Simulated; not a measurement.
**Ti3W2C5: properties of a relaxed candidate**

This session takes a relaxed cell of Ti3W2C5 and sets out to see whether it has a gap, which orbitals make up the states near it and how charge is shared, tighten the relaxation and test it by its phonons.

Program: an electronic-structure code. Level of theory: DFT PBE, scalar-relativistic, plane waves, PAW. These are calculated values, not measurements.

2 further runs of the same task are left out: 2 that didn't finish. Runs told in other sessions of the task aren't counted.

### Step 1. The structure to begin with

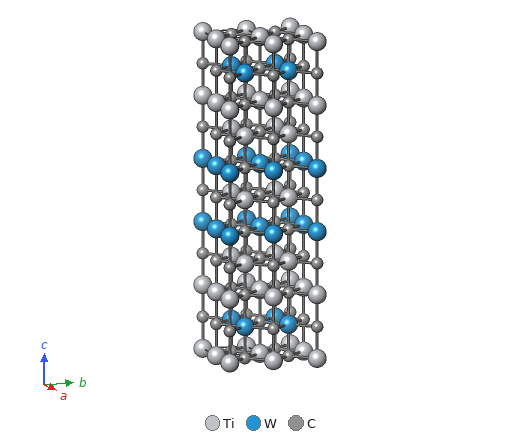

The starting structure, seen slightly off an axis (titanium light grey, tungsten blue, carbon grey). 2×2×1 cells are drawn. Atoms on the faces are drawn again on the opposite ones. The cell drawn here is the conventional one.

Coordinates:

```xyz
10
Lattice="-1.5376 1.5376 10.8111 1.5376 -1.5376 10.8111 1.5376 1.5376 -10.8111" Properties=species:S:1:pos:R:3 pbc="T T T"
Ti    0.0000    0.0000   17.2698
Ti    0.0000    0.0000    0.0000
Ti    0.0000    0.0000    4.3523
W     0.0000    0.0000    8.6539
W     0.0000    0.0000   12.9682
C     0.0000    0.0000   19.4547
C     0.0000    0.0000   10.8111
C     0.0000    0.0000    2.1675
C     0.0000    0.0000   15.1288
C     0.0000    0.0000    6.4934
```

The cell was relaxed beforehand at this level, from a generated guess; it needn't be the stable form of this composition. At a tolerance of 0.05 Å it has space group I4/mmm (No. 139); it has 10.22 Å³/atom, an uncorrected energy of -0.50 eV/atom over the elements.

### Step 2. Electronic structure at the relaxed geometry

input.yaml

```yaml
crystal:
  lattice:
    - [-1.537607474, 1.537607474, 10.8110649129]
    - [1.537607474, -1.537607474, 10.8110649129]
    - [1.537607474, 1.537607474, -10.8110649129]
  atoms:
    - { symbol: Ti, position: [0.7987090239, 0.7987090239, 0.0] }
    - { symbol: Ti, position: [0.0, 0.0, 0.0] }
    - { symbol: Ti, position: [0.2012909761, 0.2012909761, 0.0] }
    - { symbol: W, position: [0.4002329567, 0.4002329567, 0.0] }
    - { symbol: W, position: [0.5997670433, 0.5997670433, 0.0] }
    - { symbol: C, position: [0.8997564898, 0.8997564898, 0.0] }
    - { symbol: C, position: [0.5, 0.5, 0.0] }
    - { symbol: C, position: [0.1002435102, 0.1002435102, 0.0] }
    - { symbol: C, position: [0.6996886863, 0.6996886863, 0.0] }
    - { symbol: C, position: [0.3003113137, 0.3003113137, 0.0] }
basis:
  ecutwfc: 420
kpoints:
  mp_grid: { grid: [18, 18, 18] }
  band_path:
    path:
      - [[0.0, 0.0, 0.0], [0.0, 0.0, 0.5], [0.25, 0.25, 0.25], [0.0, 0.5, 0.0], [0.0, 0.0, 0.0], [0.5, 0.5, -0.5], [0.25505701, 0.74494299, -0.25505701]]
      - [[-0.25505701, 0.25505701, 0.25505701], [0.0, 0.0, 0.0]]
      - [[0.0, 0.0, 0.5], [-0.01011402, 0.01011402, 0.5]]
      - [[0.5, 0.5, -0.01011402], [0.5, 0.5, -0.5]]
    npoints: 14
hamiltonian:
  xc: pbe
scf:
  occupations: { method: gaussian, width: 0.1 }
  n_extra_bands: 25
output:
  forces: true
  stress: true
  eigenvalues: true
  populations: true
  dos: { projected: true, de: 0.02, nscf_kmesh: { grid: [22, 22, 22] } }
  bader: true
  write_density: true
  write_potential: true
  elf: true
  volumetric_format: npy
```

The run is started by

```sh
> dft run input.yaml --threads 4 --pin off --max-ram 8192MiB --backend cpu --events-out ev --progress --plain --runs-dir out
```

Log:

```text
Warning: RAYON_NUM_THREADS=4 ignored (pool sized by the plan → 4); use --threads N
basis.fft_grid_basis auto: the FFT boxes are laid along the combinations [[1, -1, 0], [0, 1, 0], [1, 0, 1]] of the cell's own vectors, 4.349, 11.028 and 3.075 Å long. The dense box has 30×75×24 points. Along the cell's own vectors, as sized, it would have 75×75×75, 7.81 times as many. Of the 16 symmetry operations that the crystal satisfies within crystal.symmetry.tolerance (time reversal apart; of a slab, those that keep its plane) the dense box along the cell's own vectors carries 16, and the one as laid loses 14 of those. basis.fft_grid_basis: typed keeps the cell's own vectors: state it where this run's energies or levels are differenced outside the engine with another run's, or held beside a run that keeps those vectors. Those combinations have planes normal to reciprocal vector 3, as the cell's own vectors have. Each planar average written beside output.write_density, output.write_potential has a row for each plane of the box: 24. The volumetric files lie along those combinations, not along the cell's own vectors: a cube or XSF file states them, and fields.json those of NumPy files.
scf.n_extra_bands = 25 over 42 filled bands (N_el = 84.0): the run solves 67 bands
Engine: dft, aarch64-unknown-linux-gnu
Pseudopotentials: kind: paw
Pseudopotential: Ti, paw, valence charge 12, recommended cutoff 420 eV (normal), Ti.paw
Pseudopotential: W, paw, valence charge 14, recommended cutoff 420 eV (normal), W.paw
Pseudopotential: C, paw, valence charge 4, recommended cutoff 420 eV (normal), C.paw
Functional definition: PBE
  parameter kappa = 0.804
  parameter beta = 0.06672455060314922
  exchange = pbe_x(kappa = kappa, mu = beta*pi^2/3)
  correlation = pbe_c(beta = beta)
Crystal: 10 atoms, lattice volume = 102.240 Å³
Basis set: ecut = 420 eV, 2017 PW (Γ), FFT grids on a1−a2, a2, a1+a3, exchange–correlation on 60×150×48 points (8 copies of the dense FFT grid, shifted against one another)
Bands: 67, of which v1, the nominal top of the filled ones, is band 42 counted from 1 (41 counted from 0)
Symmetry: 16 space group operations
Space group: I4/mmm (ITA 139), of the structure as read, at distance tolerance 4.7e-5 Å
k-points: 480 of 5832
Non-local potential: Ti, projectors of the file, l = 0: 3, l = 1: 2, l = 2: 3, l = 3: 1
Non-local potential: W, projectors of the file, l = 0: 3, l = 1: 2, l = 2: 2, l = 3: 1
Non-local potential: C, projectors of the file, l = 0: 2, l = 1: 2, l = 2: 1
PAW form: soft (Blöchl's): semilocal exchange-correlation on the pseudo side does not see the compensation charge
PAW one-centre angular grid: Ti, 590 points (default); XC on 64 Gauss nodes
PAW one-centre angular grid: W, 590 points (default); XC on 64 Gauss nodes
PAW one-centre angular grid: C, 110 points (default); XC on 64 Gauss nodes
Initial density: superposition of atomic densities (neutral atoms: chi_scale 0, normalization atom), corrected by the library's trained network
Initial wavefunctions: pseudopotential atomic-orbital guess
Functional: x = pbe(κ = 0.804, μ = 0.2195149727645171), c = pbe(β = 0.06672455060314922)
SCF iter   1: F=—  HF=-29528.431635 eV  |F-HF|=—  |Δ(HF+E_count)|=         —  Δρ=6.08e-3  dr2=1.25e-1  ethr=1.77e-3  ⟨swp⟩=5.0  Hψ=125589  notcnv=0  defer=1656
preconditioner: auto → Kerker (q_TF=auto, 2.640 Å⁻¹)  [metal: Δε(μ)=0.002 eV  Ē_g=9.700 eV  σ=0.100 eV  W_gap=0.01  n_scr=32 (ndim 8)  ℏωp=24.4 eV  f_vac=0.000  D(μ)=3.34/eV (n_scr^D=24)]
SCF iter   2: F=—  HF=-29528.425479 eV  |F-HF|=—  |Δ(HF+E_count)|=   6.16e-3  Δρ=3.61e-3  dr2=5.39e-2  ethr=1.48e-4  ⟨swp⟩=1.0  Hψ=37440  notcnv=0  defer=1925
SCF iter   3: F=—  HF=-29528.421366 eV  |F-HF|=—  |Δ(HF+E_count)|=   4.11e-3  Δρ=5.09e-4  dr2=1.34e-3  ethr=6.41e-5  ⟨swp⟩=1.9  Hψ=26669  notcnv=0  defer=1925
SCF iter   4: F=—  HF=-29528.421223 eV  |F-HF|=—  |Δ(HF+E_count)|=   1.42e-4  Δρ=1.44e-4  dr2=1.39e-4  ethr=1.60e-6  ⟨swp⟩=2.1  Hψ=28395  notcnv=0  defer=1925
SCF iter   5: F=—  HF=-29528.421210 eV  |F-HF|=—  |Δ(HF+E_count)|=   1.35e-5  Δρ=4.67e-5  dr2=9.32e-6  ethr=1.66e-7  ⟨swp⟩=1.6  Hψ=25265  notcnv=0  defer=1925
SCF iter   6: F=—  HF=-29528.421156 eV  |F-HF|=—  |Δ(HF+E_count)|=   5.41e-5  Δρ=1.13e-5  dr2=5.78e-7  ethr=1.11e-8  ⟨swp⟩=2.4  Hψ=40717  notcnv=0  defer=1972
SCF iter   7: F=-29528.421156 eV  HF=-29528.421156 eV  |F-HF|=1.15e-8  |Δ(HF+E_count)|=   3.42e-8  Δρ=2.71e-6  dr2=1.53e-8  ethr=1.19e-10  ⟨swp⟩=14.6  Hψ=198011  notcnv=0
SCF 1 converged in 7 iterations: F = -29528.421156 eV  dr2 = 1.53e-8
NSCF: frozen V_eff on 130 k-points
NSCF: frozen V_eff on 834 k-points
SCF converged after 7 iterations
Free energy (F): -29528.421156 eV
Harris-Foulkes:  -29528.421156 eV  (|F-HF|=1.15e-8)
Internal energy: -29528.402975 eV  (E = F + TS)
E sigma→0 (E₀):  -29528.412065 eV
Entropy (-TS):   -0.018181 eV (-1.818 meV/atom)
Fermi energy:    18.024381 eV
--- Per-component energies (eV) ---
  E_band       = -454.678260
  E_kinetic    = 2171.019579
  E_local      = -3642.478194  (includes V_loc(G=0)·N_el)
  E_nonlocal   = 148.156791
  E_hartree    = 1405.022105
  E_xc         = -1074.858730
  E_vxc        = -1152.558913  (∫ρ·V_xc dr)
  E_paw        = -20758.686493  (= ΣΔE_a)
  E_vpaw       = -788.861091  (= ΣTr[D̂ρ^β])
  E_aug_tail   = 0.000325  (compensation charges beyond the density's cutoff)
  E_ewald      = -7776.578358
  E_smearing   = -0.018181  (= −TS)
  E_closure    = -0.000000  (closes the sum)
  Σ components = -29528.421156   (vs F -29528.421156, Δ=0.00e0)
--- Forces (eV/Å), atoms counted from 1 ---
  atom   1  Ti     0.00000000     0.00000000     0.00372547
  atom   2  Ti    -0.00000000    -0.00000000    -0.00000000
  atom   3  Ti    -0.00000000     0.00000000    -0.00372547
  atom   4  W     -0.00000000     0.00000000    -0.00348394
  atom   5  W      0.00000000    -0.00000000     0.00348394
  atom   6  C     -0.00000000    -0.00000000     0.00262139
  atom   7  C     -0.00000000     0.00000000     0.00000000
  atom   8  C      0.00000000     0.00000000    -0.00262139
  atom   9  C      0.00000000     0.00000000     0.00269307
  atom  10  C      0.00000000    -0.00000000    -0.00269307
  max |Σ_I F_I| component: 1.19e-18 eV/Å
--- Stress (GPa, compression-positive) ---
        0.000180      -0.000000       0.000000
       -0.000000       0.000180       0.000000
        0.000000       0.000000       0.022549
  P = ⅓ Tr σ = 0.0076 GPa (0.076 kbar)
--- Band table (eV; the first three rows and the last of 480) ---
  k-point 0: bands = ["-57.1121", "-57.1121", "-39.2214", "-39.0637", "-39.0081", "-21.3309", "-21.3294", "-21.2794", "-21.2794", "-21.2785", "-21.2785", "-15.5826", "-15.4999", "-15.3990", "-15.3990", "-15.2701", "-15.2494", "-15.2494", "-15.1521", "-15.1521", "3.5958", "4.2421", "5.8143", "5.9530", "6.7142", "12.5526", "13.0168", "13.3740", "13.5222", "13.7059", "14.0123", "15.7280", "15.7280", "16.0857", "16.0857", "16.2680", "16.2680", "16.3563", "16.3563", "16.4207", "16.8087", "17.5373", "17.5373", "17.7282", "18.0281", "18.2010", "18.3558", "18.3633", "18.3633", "18.6319", "19.3610", "19.6662", "19.9933", "20.2768", "20.2768", "20.7431", "20.7431", "21.0381", "21.0381", "21.1311", "21.1311", "22.4462", "22.9783", "24.1001", "24.3597", "26.2617", "28.0570"]
  k-point 1: bands = ["-57.1113", "-57.1113", "-39.2200", "-39.0615", "-39.0075", "-21.3287", "-21.3277", "-21.2887", "-21.2882", "-21.2881", "-21.2872", "-15.5808", "-15.4973", "-15.4063", "-15.4055", "-15.2928", "-15.2567", "-15.2319", "-15.1608", "-15.1577", "3.7069", "4.3538", "5.8990", "6.0270", "6.7811", "12.5295", "12.9704", "13.3186", "13.4262", "13.5902", "13.8894", "15.3036", "15.3899", "15.4715", "15.6250", "15.7698", "16.1759", "16.3754", "16.4854", "16.7425", "17.0770", "17.1047", "17.1604", "17.5194", "17.7248", "18.5110", "18.6299", "18.7339", "18.7761", "19.2217", "19.6925", "20.1071", "20.1813", "20.2603", "20.5135", "20.7369", "20.9748", "21.0385", "21.1201", "21.1335", "21.1634", "22.7286", "23.2545", "24.2137", "24.4205", "26.4585", "28.2672"]
  k-point 2: bands = ["-57.1089", "-57.1089", "-39.2158", "-39.0550", "-39.0059", "-21.3227", "-21.3227", "-21.3155", "-21.3154", "-21.3132", "-21.3123", "-15.5758", "-15.4901", "-15.4269", "-15.4243", "-15.3245", "-15.2776", "-15.2149", "-15.1852", "-15.1737", "4.0253", "4.6743", "6.1415", "6.2309", "6.9647", "12.4512", "12.8112", "13.1721", "13.2307", "13.3638", "13.5888", "13.9947", "14.1631", "14.8390", "15.2098", "15.2549", "15.7052", "16.0385", "16.6177", "16.6399", "16.7022", "16.9913", "17.2781", "17.8881", "18.2832", "18.6496", "19.1879", "19.3262", "19.3894", "19.4256", "20.2384", "20.5099", "20.5330", "20.7517", "20.8417", "20.9933", "21.0427", "21.1443", "21.2704", "21.4523", "21.4849", "23.4229", "23.7094", "24.5658", "24.8162", "27.0915", "28.6219"]
  k-point 479: bands = ["-57.1121", "-57.1121", "-39.2214", "-39.0637", "-39.0081", "-21.3308", "-21.3294", "-21.2793", "-21.2793", "-21.2785", "-21.2785", "-15.5833", "-15.4988", "-15.3990", "-15.3990", "-15.2704", "-15.2494", "-15.2494", "-15.1521", "-15.1521", "3.7056", "4.0635", "5.9050", "5.9351", "6.7548", "12.1001", "12.8340", "13.4960", "13.5020", "13.7330", "15.6483", "15.7790", "15.7790", "15.9638", "16.0387", "16.0387", "16.2668", "16.2668", "16.2880", "16.3592", "16.3592", "17.0237", "17.3301", "17.3301", "17.6365", "18.0434", "18.1789", "19.1642", "19.1642", "19.3285", "19.3285", "19.4496", "19.5564", "20.0213", "20.8063", "20.8063", "20.9303", "21.0384", "21.1960", "21.1960", "21.2723", "21.2723", "23.4713", "23.9866", "24.0970", "26.5330", "27.6949"]
--- Löwdin populations: 10 sites ---
  site symbol       q [e]
     0     Ti     11.1870
     1     Ti     11.2269
     2     Ti     11.1870
     3      W     13.0473
     4      W     13.0473
     5      C      4.7877
     6      C      4.8184
     7      C      4.7877
     8      C      4.8135
     9      C      4.8135
  spilling = 0.003376 (of n_electrons = 84.000000)
--- Bader charges: 10 sites ---
  site symbol  charge [e]  shift [e]
     0     Ti      1.6791     0.0008
     1     Ti      1.6558     0.0008
     2     Ti      1.6791     0.0008
     3      W      1.7149     0.0035
     4      W      1.7149     0.0035
     5      C     -1.6655     0.0026
     6      C     -1.6957     0.0017
     7      C     -1.6654     0.0026
     8      C     -1.7086     0.0012
     9      C     -1.7086     0.0012
  estimated error of the sums over rays = 1.0e-3 e
```

Wall time 3.3 min (4 threads of Arm Neoverse V1, shared host); peak memory 3.5 GiB.

By site:

```tsv
atom	Löwdin electrons	Bader charge (e)	Bader volume (Å³)
Ti1	11.19	+1.68	8.0
Ti2	11.23	+1.66	7.9
Ti3	11.19	+1.68	8.0
W4	13.05	+1.71	11.4
W5	13.05	+1.71	11.4
C6	4.79	-1.67	10.4
C7	4.82	-1.70	11.2
C8	4.79	-1.67	10.4
C9	4.81	-1.71	11.7
C10	4.81	-1.71	11.7
```

The Löwdin counts miss 0.28 of the 84 electrons, which the atomic orbitals do not span, so they are no charges.

From bands.tsv, the levels nearest the Fermi level at the path's corners, in eV from the Fermi level:

| point | band 40 | band 41 | band 42 | band 43 | band 44 | band 45 | band 46 | band 47 |
| --- | --- | --- | --- | --- | --- | --- | --- | --- |
| Γ | -1.60 | -1.22 | -0.49 | -0.49 | -0.30 | 0.00 | 0.18 | 0.33 |
| X | -1.31 | -1.19 | -0.54 | -0.37 | 1.00 | 1.13 | 1.83 | 2.18 |
| P | -1.42 | -1.06 | -1.06 | 0.30 | 0.30 | 1.75 | 1.75 | 2.18 |
| N | -3.37 | 0.49 | 1.18 | 1.49 | 1.60 | 1.71 | 1.92 | 1.95 |
| Γ | -1.60 | -1.22 | -0.49 | -0.49 | -0.30 | 0.00 | 0.18 | 0.33 |
| M | -1.67 | -1.67 | -1.00 | -0.69 | -0.69 | -0.39 | 0.02 | 0.15 |
| S | -3.37 | 0.50 | 1.19 | 1.42 | 1.59 | 1.68 | 1.94 | 1.99 |
| S0 | -3.37 | 0.50 | 1.19 | 1.42 | 1.59 | 1.68 | 1.94 | 1.99 |
| Γ | -1.60 | -1.22 | -0.49 | -0.49 | -0.30 | 0.00 | 0.18 | 0.33 |
| X | -1.31 | -1.19 | -0.54 | -0.37 | 1.00 | 1.13 | 1.83 | 2.18 |
| R | -1.33 | -1.18 | -0.55 | -0.37 | 0.99 | 1.13 | 1.84 | 2.17 |
| G | -1.33 | -1.18 | -0.55 | -0.37 | 0.99 | 1.13 | 1.84 | 2.17 |
| M | -1.67 | -1.67 | -1.00 | -0.69 | -0.69 | -0.39 | 0.02 | 0.15 |

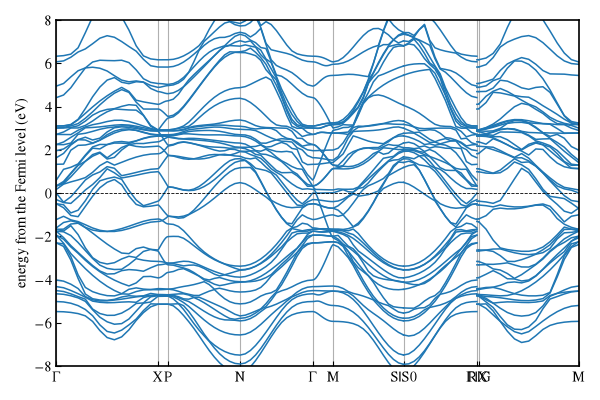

Bands along the path. Deeper bands lie below the window drawn.

Counts of states by energy window (eV from the Fermi level), total and by projection:

```csv
from,to,total,Ti 3d,W 5d,C 2p
-8,-7,1.32,0.12,0.38,0.60
-7,-6,3.22,0.29,0.94,1.54
-6,-5,5.97,0.52,1.92,3.03
-5,-4,7.04,1.21,2.02,3.40
-4,-3,7.50,2.63,0.90,3.71
-3,-2,3.83,1.26,0.50,1.95
-2,-1,1.99,0.52,0.37,1.03
-1,0,3.01,1.02,0.98,0.89
0,1,4.35,1.84,1.56,0.79
1,2,7.62,3.97,2.35,1.02
2,3,11.25,6.78,2.41,1.65
3,4,6.72,3.55,1.02,1.76
4,5,3.85,1.64,0.49,1.08
5,6,4.56,1.79,0.57,1.19
```

Below -8 eV lie 50 or so more states.

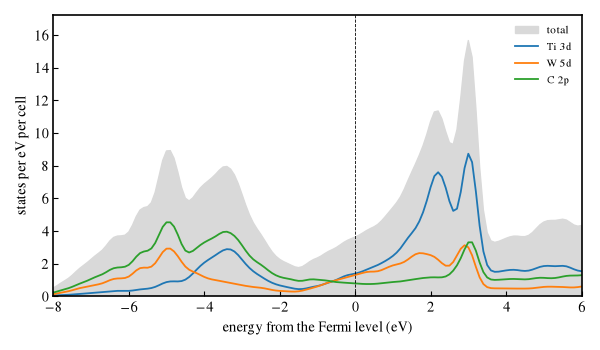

Total and projected density of states, smoothed over about 0.40 eV.

The maps below are laid out on this run's own conventional cell (a, b, c = 3.075, 3.075, 21.622 Å).

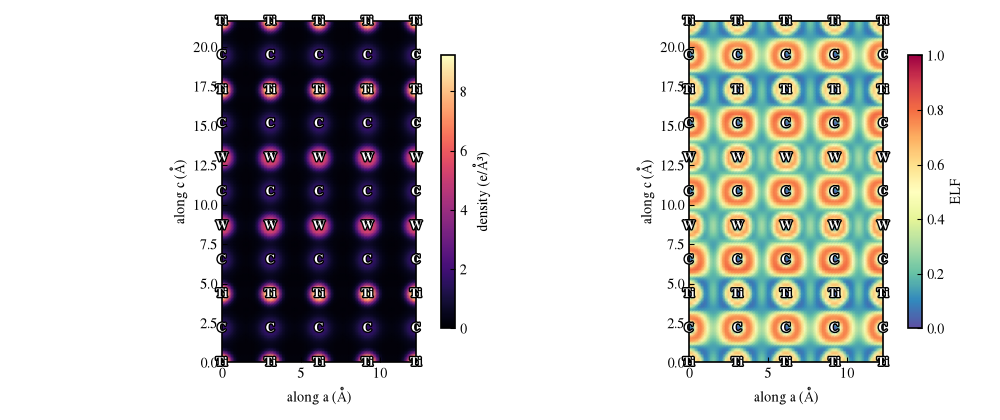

Density (left) and ELF (right) in a lattice plane of the grid's cell (edges 3.08 and 21.62 Å, at 0.000 of the third edge), which holds Ti and W and C. Only atoms in the plane are labelled; the density scale stops at 9.22 e/Å³. Both are smooth fields of the valence electrons: close to the nuclei they are not physical.

Maxima of ELF outside the ion cores: 0.81 in the shell around C, 0.7 Å from C.

### Step 3. Changed: xc pbesol

input.yaml

```yaml
crystal:
  lattice:
    - [-1.537607474, 1.537607474, 10.8110649129]
    - [1.537607474, -1.537607474, 10.8110649129]
    - [1.537607474, 1.537607474, -10.8110649129]
  atoms:
    - { symbol: Ti, position: [0.7987090239, 0.7987090239, 0.0] }
    - { symbol: Ti, position: [0.0, 0.0, 0.0] }
    - { symbol: Ti, position: [0.2012909761, 0.2012909761, 0.0] }
    - { symbol: W, position: [0.4002329567, 0.4002329567, 0.0] }
    - { symbol: W, position: [0.5997670433, 0.5997670433, 0.0] }
    - { symbol: C, position: [0.8997564898, 0.8997564898, 0.0] }
    - { symbol: C, position: [0.5, 0.5, 0.0] }
    - { symbol: C, position: [0.1002435102, 0.1002435102, 0.0] }
    - { symbol: C, position: [0.6996886863, 0.6996886863, 0.0] }
    - { symbol: C, position: [0.3003113137, 0.3003113137, 0.0] }
basis:
  ecutwfc: 420
kpoints:
  mp_grid: { grid: [18, 18, 18] }
hamiltonian:
  xc: pbesol
scf:
  occupations: { method: gaussian, width: 0.1 }
output:
  forces: true
  eigenvalues: true
  stress: true
```

The run is started by

```sh
> dft run input.yaml --threads 4 --pin off --max-ram 8192MiB --backend cpu --events-out ev --progress --plain --runs-dir out
```

Log, shortened:

```text
Warning: RAYON_NUM_THREADS=4 ignored (pool sized by the plan → 4); use --threads N
[...]
Pseudopotentials: kind: paw
Pseudopotential: Ti, paw, valence charge 12, recommended cutoff 420 eV (normal), Ti.paw
Pseudopotential: W, paw, valence charge 14, recommended cutoff 420 eV (normal), W.paw
Pseudopotential: C, paw, valence charge 4, recommended cutoff 420 eV (normal), C.paw
Functional definition: PBEsol
[...]
Crystal: 10 atoms, lattice volume = 102.240 Å³
[...]
  atom   5  W      0.00000000     0.00000000     0.00104050
  atom   6  C     -0.00000000     0.00000000     0.00795308
  atom   7  C     -0.00000000     0.00000000     0.00000000
  atom   8  C      0.00000000     0.00000000    -0.00795308
[...]
--- Stress (GPa, compression-positive) ---
       -7.775646      -0.000000       0.000000
       -0.000000      -7.775646       0.000000
        0.000000       0.000000      -7.748534
  P = ⅓ Tr σ = -7.7666 GPa (-77.666 kbar)
--- Band table (eV; the first three rows and the last of 480) ---
[...]
```

Run time: 42 s. Hardware: 4 threads of Arm Neoverse V1, shared host; peak memory 1.8 GiB.

```tsv
run	ending	energy change	pressure (GPa)	gap (eV)	force (eV/Å)	cycles	time
step 2	converged	-	0.0	0.00	0.00	7	3.3 min
variant	converged	not comparable	-7.8	0.00	0.03	7	42 s
```

After a change of functional the difference of the totals has no physical meaning; the pressure goes from 0.0 to -7.8 GPa and the largest force goes from 0.00 to 0.03 eV/Å. At this fixed cell a lower pressure means that this functional prefers a smaller volume than the reference.

[end of part 1 of 3]
